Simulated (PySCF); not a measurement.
**Run report: RuO2H2, frequency calculation**

RuO2H2, multiplicity 3, computed with UKS-based PBE0, Ru def2-TZVP with ECP28, O def2-TZVP, H def2-TZVP; non-relativistic Hamiltonian with a scalar-relativistic core potential; density fitting (PySCF 2.14.0).

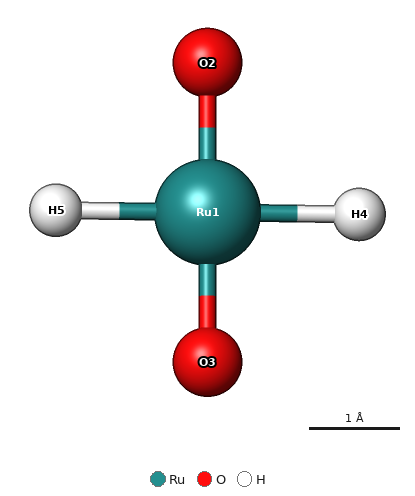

**Figure 1.** The structure as given in the input (ball-and-stick view, seen on its broad side; atoms are numbered from 1 in the order of the input). Sticks mark near contacts. Bond lengths as drawn: H–Ru 1.71 Å and O–Ru 1.69 Å.

### Input file
```python
from pyscf import gto, scf, dft
mol = gto.M(atom='''
Ru     0.000000     0.000000     0.000000
O      0.000000     1.686094     0.000000
O     -0.000000    -1.686094     0.000000
H      1.712027    -0.000000     0.000000
H     -1.712027     0.000000     0.000000''',
    basis={'Ru': 'def2-TZVP', 'O': 'def2-TZVP', 'H': 'def2-TZVP'},
    ecp={'Ru': 'def2-TZVP'},
    charge=0, spin=2)
mf = dft.UKS(mol, xc='PBE0')
mf.grids.atom_grid = (75, 302)
aux = {'Ru': 'def2-universal-JKFIT', 'O': 'def2-universal-JKFIT', 'H': 'def2-universal-JKFIT'}
mf = mf.density_fit(auxbasis=aux)
mf.conv_tol = 1e-09
mf.diis_space = 10
mf.max_cycle = 60
mf.verbose = 4
mf.kernel()
```

The script is an equivalent of the set-up of the self-consistent field. The run itself was carried out by a driver, which started from the orbitals of the step before it where there was one and computed the further properties.

Command:
```bash
OMP_NUM_THREADS=4 python axn.py task.json out
```

### The program's output
```
init E= -246.289366810876
  alpha nocc = 18  HOMO = -0.317631156714491  LUMO = -0.128719400164996
  beta  nocc = 16  HOMO = -0.346232264756571  LUMO = -0.180583203671641
  HOMO = -0.317631156714  LUMO = -0.180583203672  gap/eV = 3.72926
cycle= 1 E= -246.289366810856  delta_E= 2.01e-11  |g|= 8.66e-06  |ddm|= 7.54e-06
  alpha nocc = 18  HOMO = -0.317631596885018  LUMO = -0.128722381387453
  beta  nocc = 16  HOMO = -0.346237059332863  LUMO = -0.180584089744559
  HOMO = -0.317631596885  LUMO = -0.180584089745  gap/eV = 3.72925
Extra cycle  E= -246.28936681059  delta_E= 2.67e-10  |g|= 2.89e-05  |ddm|= 1.91e-05
converged SCF energy = -246.28936681059  <S^2> = 2.0209354  2S+1 = 3.0139246
```

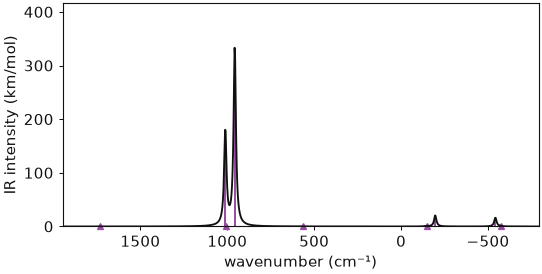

**Figure 2.** Harmonic infrared spectrum, unscaled: sticks (degenerate modes added up, dark ones marked on the axis) with a Lorentzian envelope of 16 cm⁻¹ full width, scaled to the tallest stick; imaginary modes are drawn at negative wavenumbers. 9 modes from 575i to 1731 cm⁻¹, 4 imaginary beyond 8i (575i, 543i, 197i, 148i cm⁻¹): not a minimum. The strongest line is at 957 cm⁻¹ (333 km/mol). All modes, in cm⁻¹ (km/mol): 575i (0.6), 543i (16.7), 197i (21), 148i (0.8), 563 (0.0), 957 (333), 1007 (0.0), 1011 (179), 1731 (0.0).

### Summary

- outcome: converged
- total energy: −246.289367 hartree
- ⟨S²⟩: 2.021
- zero-point energy: 0.012006 hartree
- dipole moment: 0.00 D
- wavenumbers, lowest and highest: 575i and 1731 cm⁻¹
- hardware: 4 threads of Intel Xeon @ 2.50GHz (Skylake/Cascade Lake), 32 GiB of memory available, shared host
- wall time: 71 s (CPU time 4.1 min)
- peak memory: 1.5 GiB
